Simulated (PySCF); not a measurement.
# Run report: C3H5B, excited-state calculation

System: C3H5B, SMILES BC1C=C1.
Method: TDDFT CAM-B3LYP/def2-SVPD, vertical, IEF-PCM water (non-equilibrium linear response), core orbitals frozen in the response (PySCF 2.14.0).

The geometry comes from this level: PBE0-D3(BJ)/def2-SVP. It belongs to a series of runs on one base structure; here: solvent water.

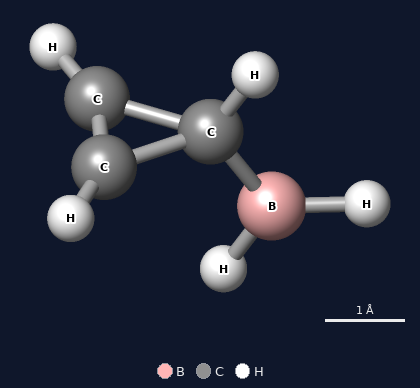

**Figure 1.** The input geometry (ball-and-stick view, seen at a tilt).

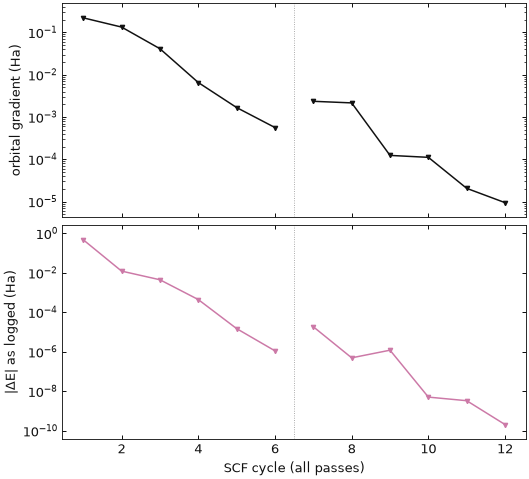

**Figure 2.** Convergence of the self-consistent field: orbital gradient and size of the energy change against the SCF cycle. The dotted line marks the change from a coarse to the final integration grid. The first 6 cycles use a coarse grid, the final grid takes over at cycle 7, and the field converges after 12 cycles in all.

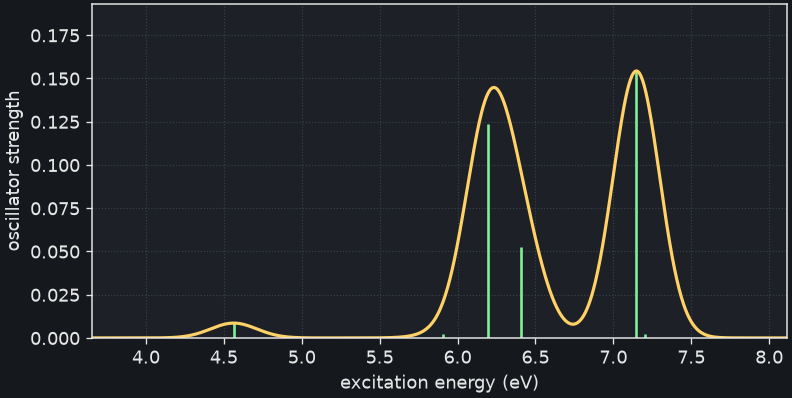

**Figure 3.** Computed excitations as sticks (degenerate states added up, dark ones marked on the axis), with a Gaussian envelope of 0.35 eV full width at half maximum, scaled to the tallest. Of the 6 states the lowest lies at 4.56 eV (f = 0.009); the strongest line is at 7.15 eV, or 173 nm (f = 0.154).

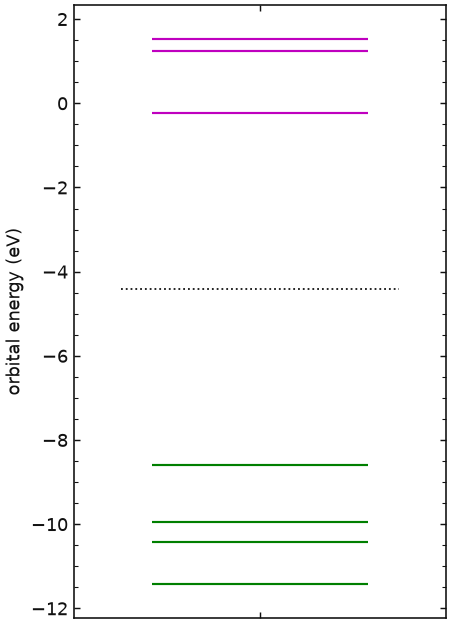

**Figure 4.** Orbital energies near the frontier; the dotted line parts filled from empty levels, and levels within 0.02 eV of each other stand side by side. Highest filled −8.60 eV, lowest empty −0.22 eV, 8.38 eV apart.

The input that produced these results follows, with the program's output.

Input
```
{"job": {"kind": "uv", "xc": "CAM-B3LYP", "basis": "def2-SVPD", "solvent": "water", "nstates": 6, "ntriplets": 0}, "charge": 0, "multiplicity": 1}
B      1.417319     0.212322     0.199277
C     -0.003971    -0.323516     0.430339
C     -0.958643    -0.493274    -0.768877
C     -1.222505     0.508204    -0.014313
H      1.623875     0.967785    -0.726291
H      2.339210    -0.105272     0.918901
H     -0.179869    -1.007416     1.276832
H     -1.148453    -1.139594    -1.619936
H     -1.813690     1.371659     0.273905
```

The first line tells a small driver script what to run in PySCF; the rest is the geometry in Å.

Launched with:
```bash
OMP_NUM_THREADS=1 python <driver script> task.json out
```

The program's output
```
coarse grid: 7448 points
cycle   1  E = -141.8152452418  dE =  4.719e-01  |g| = 2.209e-01  |ddm| = 4.224e+00
cycle   2  E = -141.8274169705  dE = -1.217e-02  |g| = 1.336e-01  |ddm| = 6.597e-01
cycle   3  E = -141.8318504896  dE = -4.434e-03  |g| = 4.114e-02  |ddm| = 2.207e-01
cycle   4  E = -141.8322911063  dE = -4.406e-04  |g| = 6.529e-03  |ddm| = 7.204e-02
cycle   5  E = -141.8323059784  dE = -1.487e-05  |g| = 1.672e-03  |ddm| = 1.919e-02
cycle   6  E = -141.8323070885  dE = -1.110e-06  |g| = 5.633e-04  |ddm| = 4.443e-03
final grid: 71696 points
cycle   7  E = -141.8641069123  dE = -1.842e-05  |g| = 2.350e-03  |ddm| = 4.539e-02
cycle   8  E = -141.8641074039  dE = -4.916e-07  |g| = 2.154e-03  |ddm| = 7.345e-03
cycle   9  E = -141.8641086016  dE = -1.198e-06  |g| = 1.236e-04  |ddm| = 2.733e-03
cycle  10  E = -141.8641086066  dE = -5.033e-09  |g| = 1.112e-04  |ddm| = 4.347e-04
cycle  11  E = -141.8641086099  dE = -3.308e-09  |g| = 2.055e-05  |ddm| = 1.602e-04
cycle  12  E = -141.8641086101  dE = -2.040e-10  |g| = 9.431e-06  |ddm| = 4.962e-05
converged SCF energy = -141.8641086101

Static polarisability (au): isotropic 63.732, principal 56.175 59.526 75.495

Singlet excitations
state   eV       nm        f      main configurations
  1   4.5632    271.7   0.00868   H->L 0.96
  2   5.9044    210.0   0.00216   H-2->L 0.89
  3   6.1953    200.1   0.12368   H-1->L 0.80, H-1->L+1 0.18
  4   6.4064    193.5   0.05259   H->L+1 0.88
  5   7.1471    173.5   0.15434   H-1->L+1 0.78, H-1->L 0.17
  6   7.2051    172.1   0.00205   H-3->L 0.72, H-2->L+1 0.12
```

Key numbers

```csv
quantity,value
outcome,converged
total energy,−141.864109 hartree
HOMO,−8.60 eV
LUMO,−0.22 eV
dipole moment,1.94 D
mean polarisability,63.73 a.u.
lowest excitation,4.56 eV
hardware,"1 CPU thread, shared host"
wall time,5.5 s
peak memory,0.57 GiB
```

Hardware: one thread of Intel Xeon Platinum 8488C. The machine was shared with other jobs.
